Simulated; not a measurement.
# The potential across Hf₂C(OH)₂ MXene under honeycomb MgO

Hf₂C(OH)₂ MXene under honeycomb MgO between vacuum on both sides (PBEsol-D3(BJ), 18 × 18 k-points in the plane). The curve is the electrostatic potential energy of an electron, averaged over planes parallel to the surface; zero is the Fermi level.

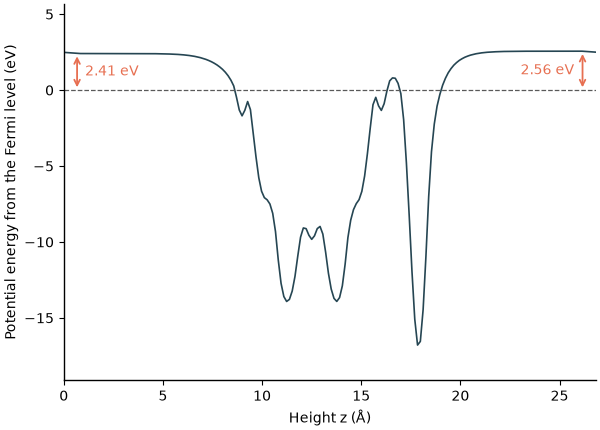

Away from the layers the potential is flat, and its height above the Fermi level is the work function: 2.56 eV on the upper face and 2.41 eV on the lower one. The difference of 0.15 eV is the step that the slab's dipole makes between its two sides. Near the atoms the curve depends on how their cores are smoothed; only its flat parts count here. Both sheets share one cell in the plane, so at least one of them is strained.

Unless a measurement is named, the values are calculated.

Cost of the run (SCF, bands and DOS, PBEsol-D3(BJ), Hf2MgH2CO3, 9 atoms, k-mesh 18×18×1, cutoff 420 eV): 80 s of wall time on 2 threads of Intel Xeon Platinum 8488C (Sapphire Rapids), shared host.
